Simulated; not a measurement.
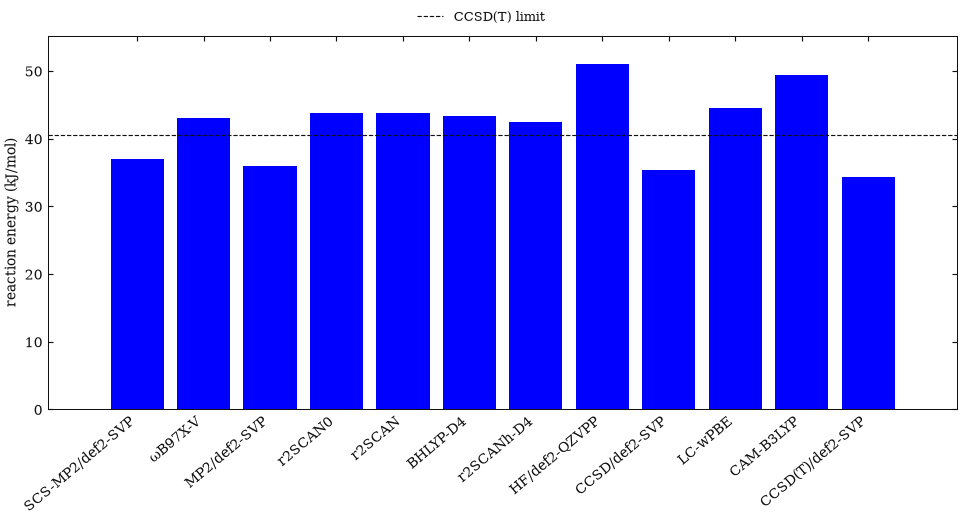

Electronic reaction energy of CH₅FOSi (CO[SiH2]F) + SiNH₂Cl₂F (N[Si](F)(Cl)Cl) → Si₂NH₃Cl₂F₂ (F[SiH2]N[Si](F)(Cl)Cl) + CH₄O (CO) (SMILES in brackets) at several levels (functionals in def2-TZVPP unless a basis is named), isolated molecules at PBE0-D4 triple-zeta geometries, minima by their frequencies, no zero-point or thermal terms. The line is frozen-core CCSD(T) at the basis limit (MP2 extrapolated from triple and quadruple zeta, plus CCSD(T) less MP2 in a smaller set). No dispersion term is added to r2SCAN0, r2SCAN, LC-wPBE and CAM-B3LYP. The distance of SCS-MP2/def2-SVP, MP2/def2-SVP, CCSD/def2-SVP and CCSD(T)/def2-SVP to the limit includes basis error.

**What range do the values span, the line included?**

From 34.3 kJ/mol (CCSD(T)/def2-SVP) to 51.1 kJ/mol (HF/def2-QZVPP).

**Which level comes closest to the line (CCSD(T) limit), and which misses most?**

Closest r2SCANh-D4 (42.4 kJ/mol), against 40.6 kJ/mol; farthest HF/def2-QZVPP (51.1 kJ/mol).

Caveats: one conformer of each flexible molecule.
